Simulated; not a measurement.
# CH$_{3}$F$_{2}$NSi (SMILES C=N[SiH](F)F): what the fields show

The calculation's input:

```
crystal:
  periodic: [false, false, false]
  atoms:
    - {symbol: C, position_ang: [0.398858, 1.472455, 0.068205]}
    - {symbol: N, position_ang: [-0.393062, 0.570772, 0.446173]}
    - {symbol: Si, position_ang: [-0.390032, -1.076614, -0.014653]}
    - {symbol: F, position_ang: [0.815047, -1.443260, -0.986462]}
    - {symbol: F, position_ang: [-0.199602, -1.946953, 1.292211]}
    - {symbol: H, position_ang: [0.277723, 2.498801, 0.432558]}
    - {symbol: H, position_ang: [1.236216, 1.307532, -0.624728]}
    - {symbol: H, position_ang: [-1.652848, -1.439932, -0.669203]}
basis:
  gaussian: {orbitals: def2-TZVPP}
hamiltonian: {xc: pbe0, dispersion: d4}
output: {orbitals: {seedname: orbitals}}
```

Launched as:

```sh
dft run in.yaml --threads 2 --pin off --events-out ev --progress --plain --max-ram 4352MiB
```

Geometry: PBE0-D4/def2-TZVP.

Level of theory: RKS PBE0-D4/def2-TZVPP.

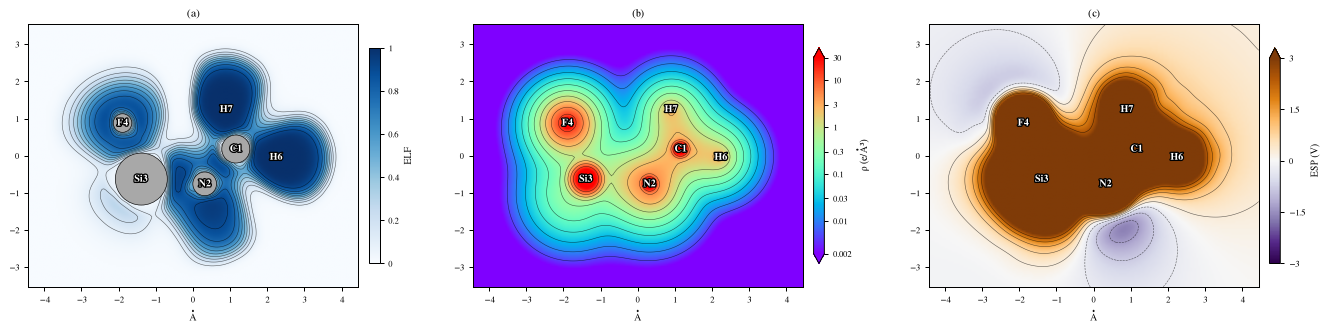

Figure 1. (a) ELF; (b) total electron density; (c) electrostatic potential on the plane of atoms N2, Si3 and F4. Grey discs cover the atomic cores in the ELF map.

Read the bonding off the picture.

The plane passes through C, N, Si, F and H nuclei.
C–N (1.26 Å): ρ at the midpoint is about 2.9 e/Å³; the ELF peaks at about 0.90 between the atoms: a multiple bond.
Si–F (1.59 Å): the density is about 1.2 e/Å³ at the midpoint; the ELF peaks at about 0.85 in the valence shell of F, 0.6 Å from its nucleus, and is about 0.55 at the midpoint.
Si–N (1.71 Å): the density is about 1.2 e/Å³ at the midpoint; the ELF peaks at about 0.95 between the atoms (a polar covalent bond).
C–H (1.10 Å): ρ is about 2.1 e/Å³ halfway; the ELF climbs to about 1 towards the hydrogen, as it does in any bond to H: a covalent bond by its length.
The ELF also peaks beside N2 and F4, away from the bonds: lone-pair regions.
In this plane, outside the dense part of the molecule, the potential is most negative (−1.6 V) near N2.

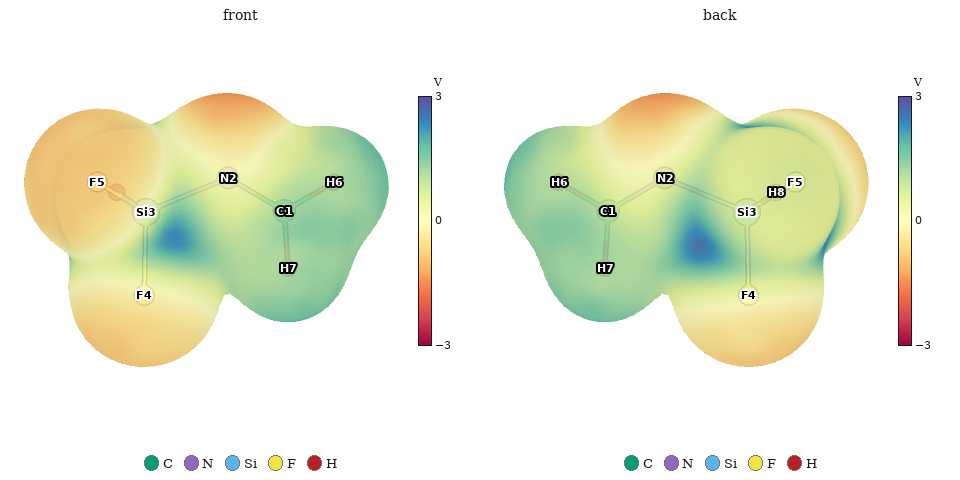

Figure 2. The molecular electrostatic potential painted on the density surface at 0.004 e/bohr³, seen from the front and from behind; red is negative and blue positive.

Which sites attract a positive test charge, and which a negative one?

A positive charge is drawn to the negative regions and a negative charge to the positive ones. The most negative region (about −1.4 V, or −32 kcal/mol for a unit charge) lies over N2, the most positive (about +2.5 V, or +58 kcal/mol for a unit charge) over Si3. N2 is a likely acceptor of a hydrogen bond.

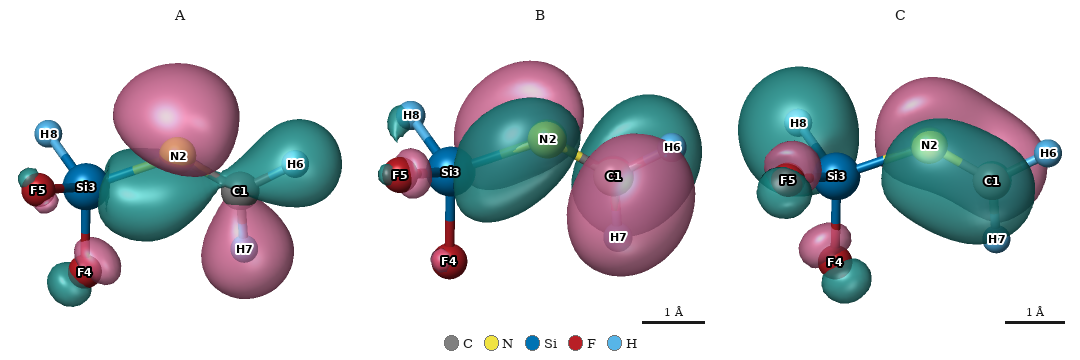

Figure 3. Three frontier orbitals at ±0.1 Å⁻³ᐟ² (teal and pink are the two phases), in no order.

Which picture is the HOMO−1, the HOMO and the LUMO?

C is the HOMO−1 (−10.19 eV). By Hirshfeld shares it lies mainly on N2 (about 35 %), C1 (about 25 %), H8 (about 15 %) and Si3 (about 15 %). A is the HOMO (−7.80 eV). By Hirshfeld shares it lies mainly on N2 (about 60 %), C1 (about 15 %), Si3 (about 10 %), H7 (about 10 %) and H6 (about 5 %). B is the LUMO (−1.59 eV). Its weight (Hirshfeld) is mainly on C1 (about 45 %), N2 (about 30 %) and Si3 (about 10 %); π-antibonding (π*) across C1–N2.

What is the HOMO–LUMO gap?

6.21 eV between the orbital energies.

Cost: the PBE0-D4/def2-TZVPP single point behind this (8 atoms in its input) took 3.4 s (wall time) on 2 threads of Arm Neoverse V1. The host was shared, and the program was a development build.
